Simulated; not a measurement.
Molecular dynamics of AlH₂OF (part 1 of 5)

The run: molecular dynamics of AlH₂OF. Method and program: RKS PBE0-D4/def2-SVP.

It belongs to a series of runs on one base structure; here: dynamics from the start. Figures and captions count atoms from 1; the log counts them from 0 in places.

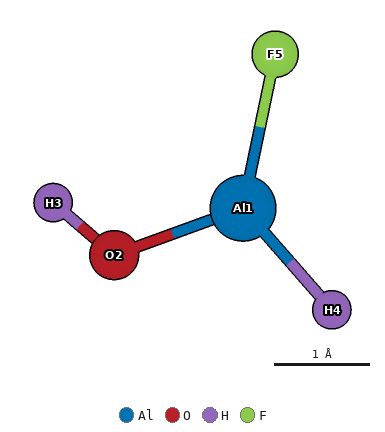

The input geometry (ball-and-stick view, seen at a tilt; atoms are numbered from 1 in the order of the input). Sticks mark near contacts.

## Input file
```yaml
crystal:
  periodic: [false, false, false]
  atoms:
    - { symbol: Al, position_ang: [-0.021931, -0.025655, -0.010897] }
    - { symbol: O, position_ang: [-0.071302, -0.118689, 1.674931] }
    - { symbol: H, position_ang: [-0.845333, -0.171897, 2.236917] }
    - { symbol: H, position_ang: [1.356303, 0.052228, -0.746837] }
    - { symbol: F, position_ang: [-1.439738, -0.017386, -0.882014] }
basis:
  gaussian: { orbitals: def2-SVP }
hamiltonian:
  xc: pbe0
  dispersion: d4
md:
  timestep: 0.5
  n_steps: 166
  ensemble: nvt_nose_hoover
  temperature: 500.0
  initial_velocities: maxwell_boltzmann
  seed: 205327
  nose_hoover: { tau: 300.0, chain_length: 1 }
  temperature_schedule:
    - { n_steps: 41, end_temperature: 500.0 }
    - { n_steps: 125, end_temperature: 10.0 }
```

Hardware: 1 thread of Arm Neoverse V2, 24 GiB of memory available, shared host.

Run as:
```bash
dft run input.yaml --threads 1 --pin off --max-ram 2048MiB --backend cpu --events-out ev --progress --plain --runs-dir out
```

## The program's output
```
Engine: dft, aarch64-unknown-linux-gnu
Functional definition: PBE0
  parameter a = 0.25
  parameter kappa = 0.804
  parameter beta = 0.06672455060314922
  exchange = (1 - a)*pbe_x(kappa = kappa, mu = beta*pi^2/3) + a*exact_x
  correlation = pbe_c(beta = beta)
551 factors; integrals over basis functions are off by at most 3.9e-4 eV
mean field evaluation 1: about -11376.8467 eV, gradient 5.9e1 eV
mean field evaluation 2: about -11364.3324 eV, gradient 1.0e2 eV
mean field evaluation 4: about -11382.7313 eV, gradient 5.8e0 eV
mean field evaluation 8: about -11382.7806 eV, gradient 7.9e-3 eV
mean field -11382.78064834 eV, -418.3094733006 hartree, gradient 5.1e-5 eV, S^2 0.000000; 0 other end points of the search recorded, 0 dependent functions left out
the calculation of the forces begins
reference -11382.78067454 eV, -418.3094742634 hartree; 16, 16 occupied and 40, 40 virtual orbitals, 551 factors
md step     0: t =     0.00 fs  T =   500.0 K (target 500.0 K)  F+E_penalty+E_count = -11382.82629267 eV  E_kin = 0.193890 eV  conserved = -11382.63240267 eV  (21 SCF iters)
these checks for a lower state are left out or cut short: starts, cluster_reference, orbital_swaps, neighbouring_geometries, increment
551 factors; integrals over basis functions are off by at most 4.0e-4 eV
mean field evaluation 16: about -11382.7798 eV, gradient 2.1e-2 eV
mean field -11382.77976257 eV, -418.3094407491 hartree, gradient 2.4e-5 eV, S^2 0.000000; 0 other end points of the search recorded, 0 dependent functions left out
the calculation of the forces begins
reference -11382.77978877 eV, -418.3094417119 hartree; 16, 16 occupied and 40, 40 virtual orbitals, 551 factors
md step     1: t =     0.50 fs  T =   497.7 K (target 500.0 K)  F+E_penalty+E_count = -11382.82540508 eV  E_kin = 0.193009 eV  conserved = -11382.63239575 eV  (23 SCF iters, 3 dispersion substeps)
[... from here on the SCF iterations and repeated set-up lines of each step are left out, up to the last step ...]
md step     2: t =     1.00 fs  T =   491.2 K (target 500.0 K)  F+E_penalty+E_count = -11382.82286542 eV  E_kin = 0.190481 eV  conserved = -11382.63238414 eV  (23 SCF iters, 3 dispersion substeps)
md step     3: t =     1.50 fs  T =   480.9 K (target 500.0 K)  F+E_penalty+E_count = -11382.81884575 eV  E_kin = 0.186476 eV  conserved = -11382.63236949 eV  (23 SCF iters, 3 dispersion substeps)
md step     4: t =     2.00 fs  T =   467.3 K (target 500.0 K)  F+E_penalty+E_count = -11382.81356575 eV  E_kin = 0.181212 eV  conserved = -11382.63235427 eV  (23 SCF iters, 3 dispersion substeps)
md step     5: t =     2.50 fs  T =   451.1 K (target 500.0 K)  F+E_penalty+E_count = -11382.80725593 eV  E_kin = 0.174916 eV  conserved = -11382.63234051 eV  (23 SCF iters, 3 dispersion substeps)
md step     6: t =     3.00 fs  T =   432.7 K (target 500.0 K)  F+E_penalty+E_count = -11382.80012700 eV  E_kin = 0.167798 eV  conserved = -11382.63232923 eV  (23 SCF iters, 3 dispersion substeps)
md step     7: t =     3.50 fs  T =   412.7 K (target 500.0 K)  F+E_penalty+E_count = -11382.79235324 eV  E_kin = 0.160033 eV  conserved = -11382.63232059 eV  (23 SCF iters, 3 dispersion substeps)
md step     8: t =     4.00 fs  T =   391.4 K (target 500.0 K)  F+E_penalty+E_count = -11382.78407146 eV  E_kin = 0.151759 eV  conserved = -11382.63231377 eV  (23 SCF iters, 3 dispersion substeps)
md step     9: t =     4.50 fs  T =   369.0 K (target 500.0 K)  F+E_penalty+E_count = -11382.77539282 eV  E_kin = 0.143087 eV  conserved = -11382.63230770 eV  (23 SCF iters, 3 dispersion substeps)
md step    10: t =     5.00 fs  T =   345.9 K (target 500.0 K)  F+E_penalty+E_count = -11382.76641885 eV  E_kin = 0.134120 eV  conserved = -11382.63230154 eV  (23 SCF iters, 3 dispersion substeps)
md step    11: t =     5.50 fs  T =   322.3 K (target 500.0 K)  F+E_penalty+E_count = -11382.75725391 eV  E_kin = 0.124963 eV  conserved = -11382.63229496 eV  (23 SCF iters, 3 dispersion substeps)
md step    12: t =     6.00 fs  T =   298.4 K (target 500.0 K)  F+E_penalty+E_count = -11382.74800971 eV  E_kin = 0.115727 eV  conserved = -11382.63228786 eV  (23 SCF iters, 3 dispersion substeps)
md step    13: t =     6.50 fs  T =   274.7 K (target 500.0 K)  F+E_penalty+E_count = -11382.73880439 eV  E_kin = 0.106530 eV  conserved = -11382.63228081 eV  (23 SCF iters, 3 dispersion substeps)
md step    14: t =     7.00 fs  T =   251.4 K (target 500.0 K)  F+E_penalty+E_count = -11382.72975857 eV  E_kin = 0.097492 eV  conserved = -11382.63227355 eV  (23 SCF iters, 3 dispersion substeps)
md step    15: t =     7.50 fs  T =   228.8 K (target 500.0 K)  F+E_penalty+E_count = -11382.72099689 eV  E_kin = 0.088740 eV  conserved = -11382.63226556 eV  (23 SCF iters, 3 dispersion substeps)
md step    16: t =     8.00 fs  T =   207.4 K (target 500.0 K)  F+E_penalty+E_count = -11382.71265419 eV  E_kin = 0.080408 eV  conserved = -11382.63225646 eV  (23 SCF iters, 3 dispersion substeps)
md step    17: t =     8.50 fs  T =   187.3 K (target 500.0 K)  F+E_penalty+E_count = -11382.70488188 eV  E_kin = 0.072648 eV  conserved = -11382.63224616 eV  (23 SCF iters, 3 dispersion substeps)
md step    18: t =     9.00 fs  T =   169.2 K (target 500.0 K)  F+E_penalty+E_count = -11382.69784878 eV  E_kin = 0.065628 eV  conserved = -11382.63223530 eV  (22 SCF iters, 3 dispersion substeps)
md step    19: t =     9.50 fs  T =   153.5 K (target 500.0 K)  F+E_penalty+E_count = -11382.69173096 eV  E_kin = 0.059522 eV  conserved = -11382.63222522 eV  (23 SCF iters, 3 dispersion substeps)
md step    20: t =    10.00 fs  T =   140.5 K (target 500.0 K)  F+E_penalty+E_count = -11382.68669069 eV  E_kin = 0.054491 eV  conserved = -11382.63221761 eV  (21 SCF iters, 3 dispersion substeps)
md step    21: t =    10.50 fs  T =   130.6 K (target 500.0 K)  F+E_penalty+E_count = -11382.68285003 eV  E_kin = 0.050656 eV  conserved = -11382.63221394 eV  (20 SCF iters, 3 dispersion substeps)
md step    22: t =    11.00 fs  T =   124.0 K (target 500.0 K)  F+E_penalty+E_count = -11382.68026768 eV  E_kin = 0.048075 eV  conserved = -11382.63221499 eV  (20 SCF iters, 3 dispersion substeps)
md step    23: t =    11.50 fs  T =   120.5 K (target 500.0 K)  F+E_penalty+E_count = -11382.67892697 eV  E_kin = 0.046731 eV  conserved = -11382.63222059 eV  (20 SCF iters, 3 dispersion substeps)
md step    24: t =    12.00 fs  T =   120.0 K (target 500.0 K)  F+E_penalty+E_count = -11382.67873848 eV  E_kin = 0.046535 eV  conserved = -11382.63222977 eV  (20 SCF iters, 3 dispersion substeps)
md step    25: t =    12.50 fs  T =   122.1 K (target 500.0 K)  F+E_penalty+E_count = -11382.67955553 eV  E_kin = 0.047344 eV  conserved = -11382.63224113 eV  (20 SCF iters, 3 dispersion substeps)
md step    26: t =    13.00 fs  T =   126.3 K (target 500.0 K)  F+E_penalty+E_count = -11382.68119615 eV  E_kin = 0.048975 eV  conserved = -11382.63225338 eV  (20 SCF iters, 3 dispersion substeps)
md step    27: t =    13.50 fs  T =   132.1 K (target 500.0 K)  F+E_penalty+E_count = -11382.68346362 eV  E_kin = 0.051233 eV  conserved = -11382.63226569 eV  (20 SCF iters, 3 dispersion substeps)
md step    28: t =    14.00 fs  T =   139.1 K (target 500.0 K)  F+E_penalty+E_count = -11382.68616029 eV  E_kin = 0.053921 eV  conserved = -11382.63227768 eV  (20 SCF iters, 3 dispersion substeps)
md step    29: t =    14.50 fs  T =   146.6 K (target 500.0 K)  F+E_penalty+E_count = -11382.68909405 eV  E_kin = 0.056848 eV  conserved = -11382.63228914 eV  (20 SCF iters, 3 dispersion substeps)
md step    30: t =    15.00 fs  T =   154.3 K (target 500.0 K)  F+E_penalty+E_count = -11382.69208233 eV  E_kin = 0.059830 eV  conserved = -11382.63229963 eV  (20 SCF iters, 3 dispersion substeps)
md step    31: t =    15.50 fs  T =   161.7 K (target 500.0 K)  F+E_penalty+E_count = -11382.69495933 eV  E_kin = 0.062703 eV  conserved = -11382.63230816 eV  (20 SCF iters, 3 dispersion substeps)
md step    32: t =    16.00 fs  T =   168.5 K (target 500.0 K)  F+E_penalty+E_count = -11382.69759065 eV  E_kin = 0.065334 eV  conserved = -11382.63231367 eV  (20 SCF iters, 3 dispersion substeps)
md step    33: t =    16.50 fs  T =   174.4 K (target 500.0 K)  F+E_penalty+E_count = -11382.69989162 eV  E_kin = 0.067639 eV  conserved = -11382.63231528 eV  (20 SCF iters, 3 dispersion substeps)
md step    34: t =    17.00 fs  T =   179.5 K (target 500.0 K)  F+E_penalty+E_count = -11382.70184171 eV  E_kin = 0.069599 eV  conserved = -11382.63231239 eV  (23 SCF iters, 3 dispersion substeps)
md step    35: t =    17.50 fs  T =   183.8 K (target 500.0 K)  F+E_penalty+E_count = -11382.70348824 eV  E_kin = 0.071258 eV  conserved = -11382.63230613 eV  (23 SCF iters, 3 dispersion substeps)
md step    36: t =    18.00 fs  T =   187.5 K (target 500.0 K)  F+E_penalty+E_count = -11382.70493073 eV  E_kin = 0.072715 eV  conserved = -11382.63229840 eV  (23 SCF iters, 3 dispersion substeps)
md step    37: t =    18.50 fs  T =   191.1 K (target 500.0 K)  F+E_penalty+E_count = -11382.70629116 eV  E_kin = 0.074090 eV  conserved = -11382.63229157 eV  (23 SCF iters, 3 dispersion substeps)
md step    38: t =    19.00 fs  T =   194.7 K (target 500.0 K)  F+E_penalty+E_count = -11382.70767754 eV  E_kin = 0.075488 eV  conserved = -11382.63228760 eV  (23 SCF iters, 3 dispersion substeps)
md step    39: t =    19.50 fs  T =   198.5 K (target 500.0 K)  F+E_penalty+E_count = -11382.70915299 eV  E_kin = 0.076972 eV  conserved = -11382.63228751 eV  (22 SCF iters, 3 dispersion substeps)
md step    40: t =    20.00 fs  T =   202.5 K (target 500.0 K)  F+E_penalty+E_count = -11382.71071974 eV  E_kin = 0.078543 eV  conserved = -11382.63229110 eV  (23 SCF iters, 3 dispersion substeps)
md step    41: t =    20.50 fs  T =   206.7 K (target 500.0 K)  F+E_penalty+E_count = -11382.71232260 eV  E_kin = 0.080149 eV  conserved = -11382.63229712 eV  (23 SCF iters, 3 dispersion substeps)
md step    42: t =    21.00 fs  T =   210.7 K (target 498.0 K)  F+E_penalty+E_count = -11382.71386873 eV  E_kin = 0.081698 eV  conserved = -11382.63230379 eV  (23 SCF iters, 3 dispersion substeps)
md step    43: t =    21.50 fs  T =   214.3 K (target 494.1 K)  F+E_penalty+E_count = -11382.71525545 eV  E_kin = 0.083089 eV  conserved = -11382.63230948 eV  (23 SCF iters, 3 dispersion substeps)
md step    44: t =    22.00 fs  T =   217.2 K (target 490.2 K)  F+E_penalty+E_count = -11382.71639596 eV  E_kin = 0.084236 eV  conserved = -11382.63231318 eV  (23 SCF iters, 3 dispersion substeps)
md step    45: t =    22.50 fs  T =   219.4 K (target 486.3 K)  F+E_penalty+E_count = -11382.71723583 eV  E_kin = 0.085086 eV  conserved = -11382.63231450 eV  (23 SCF iters, 3 dispersion substeps)
md step    46: t =    23.00 fs  T =   220.8 K (target 482.4 K)  F+E_penalty+E_count = -11382.71775889 eV  E_kin = 0.085621 eV  conserved = -11382.63231333 eV  (23 SCF iters, 3 dispersion substeps)
md step    47: t =    23.50 fs  T =   221.4 K (target 478.4 K)  F+E_penalty+E_count = -11382.71798731 eV  E_kin = 0.085864 eV  conserved = -11382.63231014 eV  (23 SCF iters, 3 dispersion substeps)
md step    48: t =    24.00 fs  T =   221.4 K (target 474.5 K)  F+E_penalty+E_count = -11382.71797931 eV  E_kin = 0.085873 eV  conserved = -11382.63230472 eV  (23 SCF iters, 3 dispersion substeps)
md step    49: t =    24.50 fs  T =   221.1 K (target 470.6 K)  F+E_penalty+E_count = -11382.71783083 eV  E_kin = 0.085744 eV  conserved = -11382.63229675 eV  (23 SCF iters, 3 dispersion substeps)
md step    50: t =    25.00 fs  T =   220.8 K (target 466.7 K)  F+E_penalty+E_count = -11382.71767784 eV  E_kin = 0.085614 eV  conserved = -11382.63228646 eV  (23 SCF iters, 3 dispersion substeps)
md step    51: t =    25.50 fs  T =   220.9 K (target 462.8 K)  F+E_penalty+E_count = -11382.71769318 eV  E_kin = 0.085654 eV  conserved = -11382.63227460 eV  (22 SCF iters, 3 dispersion substeps)
md step    52: t =    26.00 fs  T =   221.9 K (target 458.8 K)  F+E_penalty+E_count = -11382.71807371 eV  E_kin = 0.086059 eV  conserved = -11382.63226269 eV  (23 SCF iters, 3 dispersion substeps)
md step    53: t =    26.50 fs  T =   224.4 K (target 454.9 K)  F+E_penalty+E_count = -11382.71901607 eV  E_kin = 0.087024 eV  conserved = -11382.63225268 eV  (23 SCF iters, 3 dispersion substeps)
md step    54: t =    27.00 fs  T =   228.8 K (target 451.0 K)  F+E_penalty+E_count = -11382.72068552 eV  E_kin = 0.088713 eV  conserved = -11382.63224643 eV  (23 SCF iters, 3 dispersion substeps)
md step    55: t =    27.50 fs  T =   235.3 K (target 447.1 K)  F+E_penalty+E_count = -11382.72318622 eV  E_kin = 0.091229 eV  conserved = -11382.63224517 eV  (23 SCF iters, 3 dispersion substeps)
md step    56: t =    28.00 fs  T =   243.9 K (target 443.2 K)  F+E_penalty+E_count = -11382.72654166 eV  E_kin = 0.094595 eV  conserved = -11382.63224922 eV  (23 SCF iters, 3 dispersion substeps)
md step    57: t =    28.50 fs  T =   254.7 K (target 439.2 K)  F+E_penalty+E_count = -11382.73069001 eV  E_kin = 0.098751 eV  conserved = -11382.63225769 eV  (23 SCF iters, 3 dispersion substeps)
md step    58: t =    29.00 fs  T =   267.1 K (target 435.3 K)  F+E_penalty+E_count = -11382.73549543 eV  E_kin = 0.103561 eV  conserved = -11382.63226936 eV  (23 SCF iters, 3 dispersion substeps)
md step    59: t =    29.50 fs  T =   280.7 K (target 431.4 K)  F+E_penalty+E_count = -11382.74076842 eV  E_kin = 0.108838 eV  conserved = -11382.63228278 eV  (22 SCF iters, 3 dispersion substeps)
md step    60: t =    30.00 fs  T =   294.9 K (target 427.5 K)  F+E_penalty+E_count = -11382.74628850 eV  E_kin = 0.114363 eV  conserved = -11382.63229684 eV  (22 SCF iters, 3 dispersion substeps)
md step    61: t =    30.50 fs  T =   309.2 K (target 423.6 K)  F+E_penalty+E_count = -11382.75182211 eV  E_kin = 0.119902 eV  conserved = -11382.63231083 eV  (22 SCF iters, 3 dispersion substeps)
md step    62: t =    31.00 fs  T =   322.9 K (target 419.6 K)  F+E_penalty+E_count = -11382.75713359 eV  E_kin = 0.125221 eV  conserved = -11382.63232451 eV  (22 SCF iters, 3 dispersion substeps)
md step    63: t =    31.50 fs  T =   335.5 K (target 415.7 K)  F+E_penalty+E_count = -11382.76199137 eV  E_kin = 0.130088 eV  conserved = -11382.63233735 eV  (23 SCF iters, 3 dispersion substeps)
md step    64: t =    32.00 fs  T =   346.3 K (target 411.8 K)  F+E_penalty+E_count = -11382.76617623 eV  E_kin = 0.134284 eV  conserved = -11382.63234849 eV  (23 SCF iters, 3 dispersion substeps)
md step    65: t =    32.50 fs  T =   354.9 K (target 407.9 K)  F+E_penalty+E_count = -11382.76949532 eV  E_kin = 0.137619 eV  conserved = -11382.63235666 eV  (23 SCF iters, 3 dispersion substeps)
md step    66: t =    33.00 fs  T =   360.9 K (target 404.0 K)  F+E_penalty+E_count = -11382.77180196 eV  E_kin = 0.139946 eV  conserved = -11382.63236078 eV  (22 SCF iters, 3 dispersion substeps)
md step    67: t =    33.50 fs  T =   364.1 K (target 400.0 K)  F+E_penalty+E_count = -11382.77301437 eV  E_kin = 0.141183 eV  conserved = -11382.63236017 eV  (22 SCF iters, 3 dispersion substeps)
md step    68: t =    34.00 fs  T =   364.4 K (target 396.1 K)  F+E_penalty+E_count = -11382.77312610 eV  E_kin = 0.141324 eV  conserved = -11382.63235540 eV  (23 SCF iters, 3 dispersion substeps)
md step    69: t =    34.50 fs  T =   362.1 K (target 392.2 K)  F+E_penalty+E_count = -11382.77219969 eV  E_kin = 0.140431 eV  conserved = -11382.63234749 eV  (23 SCF iters, 3 dispersion substeps)
md step    70: t =    35.00 fs  T =   357.4 K (target 388.3 K)  F+E_penalty+E_count = -11382.77034639 eV  E_kin = 0.138611 eV  conserved = -11382.63233865 eV  (23 SCF iters, 3 dispersion substeps)
md step    71: t =    35.50 fs  T =   350.7 K (target 384.4 K)  F+E_penalty+E_count = -11382.76769431 eV  E_kin = 0.135991 eV  conserved = -11382.63233089 eV  (23 SCF iters, 3 dispersion substeps)
md step    72: t =    36.00 fs  T =   342.2 K (target 380.4 K)  F+E_penalty+E_count = -11382.76435793 eV  E_kin = 0.132684 eV  conserved = -11382.63232549 eV  (23 SCF iters, 3 dispersion substeps)
md step    73: t =    36.50 fs  T =   332.1 K (target 376.5 K)  F+E_penalty+E_count = -11382.76041783 eV  E_kin = 0.128770 eV  conserved = -11382.63232276 eV  (23 SCF iters, 3 dispersion substeps)
md step    74: t =    37.00 fs  T =   320.5 K (target 372.6 K)  F+E_penalty+E_count = -11382.75591644 eV  E_kin = 0.124292 eV  conserved = -11382.63232186 eV  (23 SCF iters, 3 dispersion substeps)
md step    75: t =    37.50 fs  T =   307.6 K (target 368.7 K)  F+E_penalty+E_count = -11382.75086963 eV  E_kin = 0.119267 eV  conserved = -11382.63232148 eV  (23 SCF iters, 3 dispersion substeps)
md step    76: t =    38.00 fs  T =   293.2 K (target 364.8 K)  F+E_penalty+E_count = -11382.74528729 eV  E_kin = 0.113707 eV  conserved = -11382.63232022 eV  (23 SCF iters, 3 dispersion substeps)
md step    77: t =    38.50 fs  T =   277.6 K (target 360.8 K)  F+E_penalty+E_count = -11382.73919448 eV  E_kin = 0.107637 eV  conserved = -11382.63231718 eV  (23 SCF iters, 3 dispersion substeps)
md step    78: t =    39.00 fs  T =   260.7 K (target 356.9 K)  F+E_penalty+E_count = -11382.73264480 eV  E_kin = 0.101112 eV  conserved = -11382.63231196 eV  (23 SCF iters, 3 dispersion substeps)
md step    79: t =    39.50 fs  T =   243.0 K (target 353.0 K)  F+E_penalty+E_count = -11382.72572447 eV  E_kin = 0.094216 eV  conserved = -11382.63230521 eV  (22 SCF iters, 3 dispersion substeps)
md step    80: t =    40.00 fs  T =   224.5 K (target 349.1 K)  F+E_penalty+E_count = -11382.71854648 eV  E_kin = 0.087063 eV  conserved = -11382.63229717 eV  (23 SCF iters, 3 dispersion substeps)
md step    81: t =    40.50 fs  T =   205.8 K (target 345.2 K)  F+E_penalty+E_count = -11382.71124506 eV  E_kin = 0.079786 eV  conserved = -11382.63228810 eV  (23 SCF iters, 3 dispersion substeps)
md step    82: t =    41.00 fs  T =   187.1 K (target 341.2 K)  F+E_penalty+E_count = -11382.70397185 eV  E_kin = 0.072538 eV  conserved = -11382.63227778 eV  (23 SCF iters, 3 dispersion substeps)
md step    83: t =    41.50 fs  T =   168.9 K (target 337.3 K)  F+E_penalty+E_count = -11382.69689737 eV  E_kin = 0.065488 eV  conserved = -11382.63226616 eV  (23 SCF iters, 3 dispersion substeps)
md step    84: t =    42.00 fs  T =   151.7 K (target 333.4 K)  F+E_penalty+E_count = -11382.69021197 eV  E_kin = 0.058828 eV  conserved = -11382.63225349 eV  (23 SCF iters, 3 dispersion substeps)
md step    85: t =    42.50 fs  T =   136.1 K (target 329.5 K)  F+E_penalty+E_count = -11382.68412167 eV  E_kin = 0.052761 eV  conserved = -11382.63224068 eV  (23 SCF iters, 3 dispersion substeps)
md step    86: t =    43.00 fs  T =   122.5 K (target 325.6 K)  F+E_penalty+E_count = -11382.67883426 eV  E_kin = 0.047495 eV  conserved = -11382.63222902 eV  (23 SCF iters, 3 dispersion substeps)
md step    87: t =    43.50 fs  T =   111.4 K (target 321.6 K)  F+E_penalty+E_count = -11382.67453729 eV  E_kin = 0.043217 eV  conserved = -11382.63222019 eV  (23 SCF iters, 3 dispersion substeps)
md step    88: t =    44.00 fs  T =   103.3 K (target 317.7 K)  F+E_penalty+E_count = -11382.67137245 eV  E_kin = 0.040065 eV  conserved = -11382.63221546 eV  (20 SCF iters, 3 dispersion substeps)
md step    89: t =    44.50 fs  T =    98.3 K (target 313.8 K)  F+E_penalty+E_count = -11382.66941539 eV  E_kin = 0.038116 eV  conserved = -11382.63221538 eV  (20 SCF iters, 3 dispersion substeps)
md step    90: t =    45.00 fs  T =    96.4 K (target 309.9 K)  F+E_penalty+E_count = -11382.66866718 eV  E_kin = 0.037372 eV  conserved = -11382.63221957 eV  (20 SCF iters, 3 dispersion substeps)
md step    91: t =    45.50 fs  T =    97.4 K (target 306.0 K)  F+E_penalty+E_count = -11382.66906043 eV  E_kin = 0.037766 eV  conserved = -11382.63222690 eV  (20 SCF iters, 3 dispersion substeps)
```

The PBE0-D4/def2-SVP dynamics run behind this (5 atoms in its input) took 2.5 min of wall time on one thread of Arm Neoverse V2. The machine was shared, so the time is rough. The program was a development build.
